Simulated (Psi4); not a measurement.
**HF/STO-3G run of SiH2O (oxosilane)**

What is the energy change on altering one bond length of SiH2O (oxosilane) at HF/STO-3G? 

The calculation is run with Psi4 1.11.

### 1 Starting point

SiH2O has 4 atoms, charge 0, and is taken as a singlet. As SMILES, `O=[SiH2]`. The shape is that of a PBE0-D4/def2-TZVP optimisation.

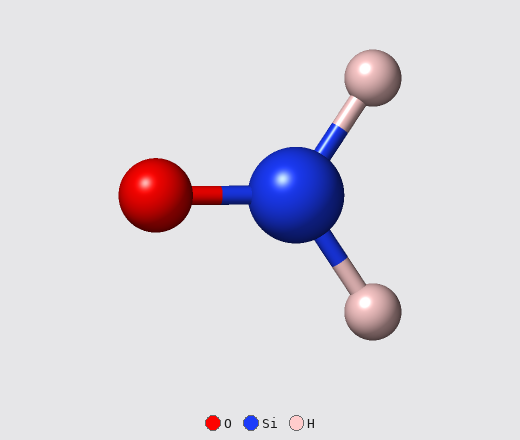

The structure, seen from a chosen angle (oxygen red, silicon blue, hydrogen pink).

### 2 The energy at HF/STO-3G

Contents of job.in:

```
memory 2200 MB

molecule {
  0 1
  O     -0.283200     0.413500     1.469500
  Si    -0.006700     0.009800     0.034900
  H      0.439900    -1.346000    -0.376200
  H     -0.150000     0.922700    -1.128300
  symmetry c1
  no_reorient
  no_com
}

set puream true
set e_convergence 1e-09
set d_convergence 1e-08
set scf_type pk

result = energy('scf/STO-3G')
```

On the command line:

```sh
$ psi4 job.in job.out -n 1
```

job.out:

```text
Psi4 1.11 release

   => Loading Basis Set <=

    Name: STO-3G
    Role: ORBITAL
    Keyword: BASIS

         ---------------------------------------------------------
                                   SCF
                              RHF Reference
                        1 Threads,   2098 MiB Core
         ---------------------------------------------------------

  ==> Geometry <==

    Molecular point group: c1
    Full point group: C1

    Geometry (in Angstrom), charge = 0, multiplicity = 1:

       Center              X                  Y                   Z               Mass
    ------------   -----------------  -----------------  -----------------  -----------------
         O           -0.283200000000     0.413500000000     1.469500000000    15.994914619570
         SI          -0.006700000000     0.009800000000     0.034900000000    27.976926534650
         H            0.439900000000    -1.346000000000    -0.376200000000     1.007825032230
         H           -0.150000000000     0.922700000000    -1.128300000000     1.007825032230

  Running in c1 symmetry.

  Rotational constants: A =      5.51980  B =      0.42283  C =      0.39274 [cm^-1]
  Rotational constants: A = 165479.36311  B =  12676.03538  C =  11774.11563 [MHz]
  Nuclear repulsion =   52.484789994440838

  Charge       = 0
  Multiplicity = 1
  Electrons    = 24
  Nalpha       = 12
  Nbeta        = 12

  ==> Algorithm <==

  SCF Algorithm Type is PK.
  DIIS enabled.
  MOM disabled.
  Fractional occupation disabled.
  Guess Type is SAD.
  Energy threshold   = 1.00e-09
  Density threshold  = 1.00e-08
  Integral threshold = 1.00e-12

  ==> Primary Basis <==

  Basis Set: STO-3G
    Blend: STO-3G
    Number of shells: 10
    Number of basis functions: 16
    Number of Cartesian functions: 16
    Spherical Harmonics?: true
    Max angular momentum: 1

  ==> Integral Setup <==

  Using in-core PK algorithm.
   Calculation information:
      Number of atoms:                   4
      Number of AO shells:              10
      Number of primitives:             30
      Number of atomic orbitals:        16
      Number of basis functions:        16

      Integral cutoff                 1.00e-12
      Number of threads:                 1

  Performing in-core PK
  Using 18632 doubles for integral storage.
  We computed 1485 shell quartets total.
  Whereas there are 1540 unique shell quartets.

  ==> DiskJK: Disk-Based J/K Matrices <==

    J tasked:                  Yes
    K tasked:                  Yes
    wK tasked:                  No
    Memory [MiB]:             1573
    Schwarz Cutoff:          1E-12

  Minimum eigenvalue in the overlap matrix is 3.2165388206E-01.
  Reciprocal condition number of the overlap matrix is 1.7821813615E-01.
    Using symmetric orthogonalization.

  ==> Pre-Iterations <==

  SCF Guess: Superposition of Atomic Densities via on-the-fly atomic UHF (no occupation information).

   -------------------------
    Irrep   Nso     Nmo
   -------------------------
     A         16      16
   -------------------------
    Total      16      16
   -------------------------

  ==> Iterations <==

                        Total Energy        Delta E     RMS |[F,P]|

   @RHF iter SAD:  -358.97479502285830   -3.58975e+02   0.00000e+00
   @RHF iter   1:  -360.31154478361418   -1.33675e+00   2.68404e-02 DIIS/ADIIS
   @RHF iter   2:  -360.34092549318535   -2.93807e-02   3.27212e-02 DIIS/ADIIS
   @RHF iter   3:  -360.50523266431429   -1.64307e-01   1.57572e-03 DIIS/ADIIS
   @RHF iter   4:  -360.50638983656887   -1.15717e-03   5.81797e-04 DIIS/ADIIS
   @RHF iter   5:  -360.50655999161506   -1.70155e-04   2.05088e-04 DIIS/ADIIS
   @RHF iter   6:  -360.50658207897408   -2.20874e-05   8.89986e-05 DIIS
   @RHF iter   7:  -360.50658677314050   -4.69417e-06   5.43631e-06 DIIS
   @RHF iter   8:  -360.50658678344502   -1.03045e-08   5.27250e-07 DIIS
   @RHF iter   9:  -360.50658678353761   -9.25979e-11   1.04264e-07 DIIS
   @RHF iter  10:  -360.50658678354011   -2.50111e-12   6.80733e-09 DIIS
  Energy and wave function converged.

  ==> Post-Iterations <==

    Orbital Energies [Eh]
    ---------------------

    Doubly Occupied:

       1A    -67.969622     2A    -20.123542     3A     -5.966893
       4A     -3.992754     5A     -3.991871     6A     -3.989995
       7A     -1.159416     8A     -0.625085     9A     -0.468014
      10A     -0.375732    11A     -0.303535    12A     -0.292964

    Virtual:

      13A      0.268415    14A      0.405326    15A      0.607117
      16A      0.701100

    Final Occupation by Irrep:
              A
    DOCC [    12 ]
    NA   [    12 ]
    NB   [    12 ]

  @RHF Final Energy:  -360.50658678354011

   => Energetics <=

    Nuclear Repulsion Energy =             52.4847899944408383
    One-Electron Energy =                -607.4639075724836630
    Two-Electron Energy =                 194.4725307945027737
    Total Energy =                       -360.5065867835401150

Computation Completed

Properties will be evaluated at   0.000000,   0.000000,   0.000000 [a0]

Properties computed using the SCF density matrix

 Multipole Moments:

 ------------------------------------------------------------------------------------
     Multipole            Electronic (a.u.)      Nuclear  (a.u.)        Total (a.u.)
 ------------------------------------------------------------------------------------

 L = 1.  Multiply by 2.5417464519 to convert [e a0] to [Debye]
 Dipole X            :          4.0708665           -3.9107882            0.1600782
 Dipole Y            :         -5.9442916            5.7105634           -0.2337282
 Dipole Z            :        -21.1262389           20.2958476           -0.8303913
 Magnitude           :                                                    0.8773846

 ------------------------------------------------------------------------------------

	total time  =          1 seconds =       0.02 minutes

    Psi4 run time: 0:00:01.20
```

Wall time 3 s (1 thread of Intel Xeon Platinum 8259CL at 2.50GHz (Skylake/Cascade Lake), shared host); peak memory 0.18 GiB.

### 3 The distorted shape: energy and gradient at HF/STO-3G

Contents of h2osi.xyz:

```xyz
4
H2OSi
O     -0.168565    -0.316790     2.400022
Si     0.107935    -0.720490     0.965422
H      0.554535    -2.076290     0.554322
H     -0.150000     0.922700    -1.128300
```

Contents of job.py:

```python
import psi4

psi4.set_memory('2200 MB')
psi4.set_num_threads(1)
psi4.set_output_file('h2osi.out', False)

with open('h2osi.xyz') as f:
    atoms = ''.join(f.readlines()[2:])
mol = psi4.geometry('0 1\n' + atoms + 'symmetry c1\nno_reorient\nno_com')

psi4.set_options({
    'basis': 'STO-3G',
    'reference': 'rhf',
    'puream': True,
    'e_convergence': 1e-09,
    'd_convergence': 1e-08,
    'scf_type': 'pk',
})

e_tot, wfn = psi4.gradient("scf", molecule=mol, return_wfn=True)
psi4.oeprop(wfn, "MAYER_INDICES", "WIBERG_LOWDIN_INDICES", "DIPOLE", title="SCF")
print('gradient / Eh bohr^-1')
print(e_tot.np.round(6))
print(f'energy = {wfn.energy():.10f} Eh')
```

On the command line:

```sh
$ python job.py
```

h2osi.out:

```text
Psi4 1.11 release

gradient() will perform analytic gradient computation.

   => Loading Basis Set <=

    Name: STO-3G
    Role: ORBITAL
    Keyword: BASIS

         ---------------------------------------------------------
                                   SCF
                              RHF Reference
                        1 Threads,   2098 MiB Core
         ---------------------------------------------------------

  ==> Geometry <==

    Molecular point group: c1
    Full point group: C1

    Geometry (in Angstrom), charge = 0, multiplicity = 1:

       Center              X                  Y                   Z               Mass
    ------------   -----------------  -----------------  -----------------  -----------------
         O           -0.168565000000    -0.316790000000     2.400022000000    15.994914619570
         SI           0.107935000000    -0.720490000000     0.965422000000    27.976926534650
         H            0.554535000000    -2.076290000000     0.554322000000     1.007825032230
         H           -0.150000000000     0.922700000000    -1.128300000000     1.007825032230

  Running in c1 symmetry.

  Rotational constants: A =      1.41598  B =      0.12934  C =      0.11851 [cm^-1]
  Rotational constants: A =  42450.05205  B =   3877.40889  C =   3552.88647 [MHz]
  Nuclear repulsion =   49.739074117471361

  Charge       = 0
  Multiplicity = 1
  Electrons    = 24
  Nalpha       = 12
  Nbeta        = 12

  ==> Algorithm <==

  SCF Algorithm Type is PK.
  DIIS enabled.
  MOM disabled.
  Fractional occupation disabled.
  Guess Type is SAD.
  Energy threshold   = 1.00e-09
  Density threshold  = 1.00e-08
  Integral threshold = 1.00e-12

  ==> Primary Basis <==

  Basis Set: STO-3G
    Blend: STO-3G
    Number of shells: 10
    Number of basis functions: 16
    Number of Cartesian functions: 16
    Spherical Harmonics?: true
    Max angular momentum: 1

  ==> Integral Setup <==

  Using in-core PK algorithm.
   Calculation information:
      Number of atoms:                   4
      Number of AO shells:              10
      Number of primitives:             30
      Number of atomic orbitals:        16
      Number of basis functions:        16

      Integral cutoff                 1.00e-12
      Number of threads:                 1

  Performing in-core PK
  Using 18632 doubles for integral storage.
  We computed 1485 shell quartets total.
  Whereas there are 1540 unique shell quartets.

  ==> DiskJK: Disk-Based J/K Matrices <==

    J tasked:                  Yes
    K tasked:                  Yes
    wK tasked:                  No
    Memory [MiB]:             1573
    Schwarz Cutoff:          1E-12

  Minimum eigenvalue in the overlap matrix is 3.2244236944E-01.
  Reciprocal condition number of the overlap matrix is 1.8205563445E-01.
    Using symmetric orthogonalization.

  ==> Pre-Iterations <==

  SCF Guess: Superposition of Atomic Densities via on-the-fly atomic UHF (no occupation information).

   -------------------------
    Irrep   Nso     Nmo
   -------------------------
     A         16      16
   -------------------------
    Total      16      16
   -------------------------

  ==> Iterations <==

                        Total Energy        Delta E     RMS |[F,P]|

   @RHF iter SAD:  -358.80098086331122   -3.58801e+02   0.00000e+00
   @RHF iter   1:  -360.01792159794968   -1.21694e+00   2.99423e-02 DIIS/ADIIS
   @RHF iter   2:  -360.00351481114234    1.44068e-02   4.19718e-02 DIIS/ADIIS
   @RHF iter   3:  -360.26422431213786   -2.60710e-01   4.28140e-03 DIIS/ADIIS
   @RHF iter   4:  -360.27099663518788   -6.77232e-03   1.48018e-03 DIIS/ADIIS
   @RHF iter   5:  -360.27175836073764   -7.61726e-04   4.11526e-04 DIIS/ADIIS
   @RHF iter   6:  -360.27189131988723   -1.32959e-04   1.09729e-04 DIIS/ADIIS
   @RHF iter   7:  -360.27190499053324   -1.36706e-05   4.81220e-05 DIIS
   @RHF iter   8:  -360.27190757731881   -2.58679e-06   1.71319e-05 DIIS
   @RHF iter   9:  -360.27190781730445   -2.39986e-07   4.71194e-06 DIIS
   @RHF iter  10:  -360.27190782675223   -9.44777e-09   1.54200e-06 DIIS
   @RHF iter  11:  -360.27190782791774   -1.16552e-09   1.92328e-07 DIIS
   @RHF iter  12:  -360.27190782794497   -2.72280e-11   4.57967e-08 DIIS
   @RHF iter  13:  -360.27190782794548   -5.11591e-13   2.96175e-09 DIIS
  Energy and wave function converged.

  ==> Post-Iterations <==

    Orbital Energies [Eh]
    ---------------------

    Doubly Occupied:

       1A    -67.978520     2A    -20.151698     3A     -5.980070
       4A     -4.004039     5A     -4.002757     6A     -4.001387
       7A     -1.179655     8A     -0.599838     9A     -0.410167
      10A     -0.366846    11A     -0.321734    12A     -0.195997

    Virtual:

      13A      0.120658    14A      0.249659    15A      0.499455
      16A      0.674539

    Final Occupation by Irrep:
              A
    DOCC [    12 ]
    NA   [    12 ]
    NB   [    12 ]

  @RHF Final Energy:  -360.27190782794548

   => Energetics <=

    Nuclear Repulsion Energy =             49.7390741174713611
    One-Electron Energy =                -601.6365493383156036
    Two-Electron Energy =                 191.6255673928987733
    Total Energy =                       -360.2719078279454834

Computation Completed

Properties will be evaluated at   0.000000,   0.000000,   0.000000 [a0]

Properties computed using the SCF density matrix

 Multipole Moments:

 ------------------------------------------------------------------------------------
     Multipole            Electronic (a.u.)      Nuclear  (a.u.)        Total (a.u.)
 ------------------------------------------------------------------------------------

 L = 1.  Multiply by 2.5417464519 to convert [e a0] to [Debye]
 Dipole X            :         -0.8334615            1.0716731            0.2382116
 Dipole Y            :         25.3604570          -26.0305427           -0.6700858
 Dipole Z            :        -61.1023885           60.7397774           -0.3626111
 Magnitude           :                                                    0.7982772

 ------------------------------------------------------------------------------------

	total time  =          1 seconds =       0.02 minutes

         ------------------------------------------------------------
                                   SCF GRAD
         ------------------------------------------------------------

  ==> Geometry <==

    Molecular point group: c1
    Full point group: C1

    Geometry (in Angstrom), charge = 0, multiplicity = 1:

       Center              X                  Y                   Z               Mass
    ------------   -----------------  -----------------  -----------------  -----------------
         O           -0.168565000000    -0.316790000000     2.400022000000    15.994914619570
         SI           0.107935000000    -0.720490000000     0.965422000000    27.976926534650
         H            0.554535000000    -2.076290000000     0.554322000000     1.007825032230
         H           -0.150000000000     0.922700000000    -1.128300000000     1.007825032230

  Nuclear repulsion =   49.739074117471361

  ==> Basis Set <==

  Basis Set: STO-3G
    Blend: STO-3G
    Number of shells: 10
    Number of basis functions: 16
    Number of Cartesian functions: 16
    Spherical Harmonics?: true
    Max angular momentum: 1

  ==> DirectJKGrad: Integral-Direct SCF Gradients <==

    Gradient:                    1
    J tasked:                  Yes
    K tasked:                  Yes
    wK tasked:                  No
    Integrals threads:           1
    Schwarz Cutoff:          1E-12

  -Total Gradient:
     Atom            X                  Y                   Z
    ------   -----------------  -----------------  -----------------
       1       -0.000816048994     0.001843848267     0.002460884393
       2        0.003176294255    -0.038692419164     0.075821851179
       3        0.006474249799    -0.019317167257    -0.006879307560
       4       -0.008834495060     0.056165738152    -0.071403428014

	total time  =          0 seconds =       0.00 minutes

Properties will be evaluated at   0.000000,   0.000000,   0.000000 [a0]

Properties computed using the SCF density matrix

 Multipole Moments:

 ------------------------------------------------------------------------------------
     Multipole            Electronic (a.u.)      Nuclear  (a.u.)        Total (a.u.)
 ------------------------------------------------------------------------------------

 L = 1.  Multiply by 2.5417464519 to convert [e a0] to [Debye]
 Dipole X            :         -0.8334615            1.0716731            0.2382116
 Dipole Y            :         25.3604570          -26.0305427           -0.6700858
 Dipole Z            :        -61.1023885           60.7397774           -0.3626111
 Magnitude           :                                                    0.7982772

 ------------------------------------------------------------------------------------

  Mayer Bond Indices:

  Irrep: 1 Size: 4 x 4

                 1                   2                   3                   4

    1     0.00000000000000     1.94639366102017     0.04630706941469     0.17081665046005
    2     1.94639366102017     0.00000000000000     0.84018514245648     0.70035040183972
    3     0.04630706941469     0.84018514245648     0.00000000000000     0.09933386186044
    4     0.17081665046005     0.70035040183972     0.09933386186044     0.00000000000000

  Atomic Valences:

 #  #
 Irrep: 1
      1:    2.163517380894915
      2:    3.486929205316373
      3:    0.985826073731614
      4:    0.970500914160212

  Wiberg Bond Indices using Orthogonal Lowdin Orbitals:

  Irrep: 1 Size: 4 x 4

                 1                   2                   3                   4

    1     0.00000000000000     2.01089159827936     0.03987150402844     0.16855313528092
    2     2.01089159827936     0.00000000000000     0.85766401426748     0.71278622990730
    3     0.03987150402844     0.85766401426748     0.00000000000000     0.08762664743859
    4     0.16855313528092     0.71278622990730     0.08762664743859     0.00000000000000

  Atomic Valences:

 #  #
 Irrep: 1
      1:    2.219316237588716
      2:    3.581341842454143
      3:    0.985162165734504
      4:    0.968966012626812
```

Standard output:

```text
gradient / Eh bohr^-1
[[-0.000816  0.001844  0.002461]
 [ 0.003176 -0.038692  0.075822]
 [ 0.006474 -0.019317 -0.006879]
 [-0.008834  0.056166 -0.071403]]
energy = -360.2719078279 Eh
```

Run time: 3.9 s. Hardware: 1 thread of Intel Xeon Platinum 8259CL at 2.50GHz (Skylake/Cascade Lake), shared host; peak memory 0.18 GiB.

### 4 What came out

At HF/STO-3G:

| quantity | value |
| --- | --- |
| first shape: total energy | -360.50659 Eh |
| first shape: dipole moment | 2.23 D |
| first shape: HOMO energy | -7.97 eV |
| first shape: LUMO energy | 7.30 eV |
| first shape: HOMO–LUMO gap | 15.28 eV |
| distorted shape: total energy | -360.27191 Eh |
| distorted shape: dipole moment | 2.03 D |
| distorted shape: HOMO energy | -5.33 eV |
| distorted shape: LUMO energy | 3.28 eV |
| distorted shape: HOMO–LUMO gap | 8.62 eV |
| distorted shape: largest force on an atom | 4.694 eV/Å |
| energy change with the Si2–H4 bond stretched from 1.486 to 2.674 Å | 6.386 eV |

One bond (distorted shape) is far stretched, which a spin-restricted single reference describes badly; a broken-symmetry solution may lie lower. With the Si2–H4 bond stretched from 1.486 to 2.674 Å the energy rises by 6.39 eV (147 kcal/mol). The first shape isn't relaxed at this level, so the change isn't measured from a minimum. A restricted reference can't describe the breaking bond well at this length. The minimal basis adds a large error of its own.
